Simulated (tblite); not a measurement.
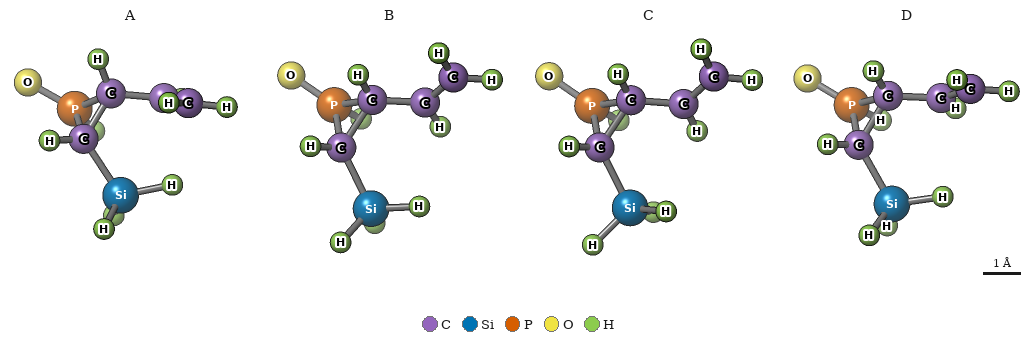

4 geometries from one relaxation of C₄H₉OPSi, in shuffled order. A ball-and-stick model, seen at a tilt.

These are results of GFN2-xTB geometry optimisation, gas phase (tblite 0.8.0), not measurements. 

Put them in the order of the run, from the start to the converged end.

Answer. A, D, B, C. They are steps 0, 45, 85, 139, at +17.2 kcal/mol, +2.61 kcal/mol, +0.89 kcal/mol relative to the last. The largest move after the best rigid fit is that of an H atom, 1.63 Å. Largest moves by element: H 1.63 Å, C 0.82 Å, Si 0.45 Å, P 0.22 Å, O 0.21 Å. Some distances before and after: C–C 1.482 → 1.575 Å, C–H 1.130 → 1.088 Å, C–P 1.829 → 1.793 Å, O–P 1.491 → 1.466 Å. Among the angles between lasting bonds that change: C–P–H 121.6° → 110.0°, C–P–O 114.0° → 125.2°, C–C–H 122.4° → 112.0°. Groups turn about C–C by about 65°, C–Si by about 40°. Over 139 geometry steps the energy falls by 17.2 kcal/mol. The run took 1.7 s on 1 thread of Intel(R) Xeon(R) Platinum 8259CL CPU @ 2.50GHz (shared host).
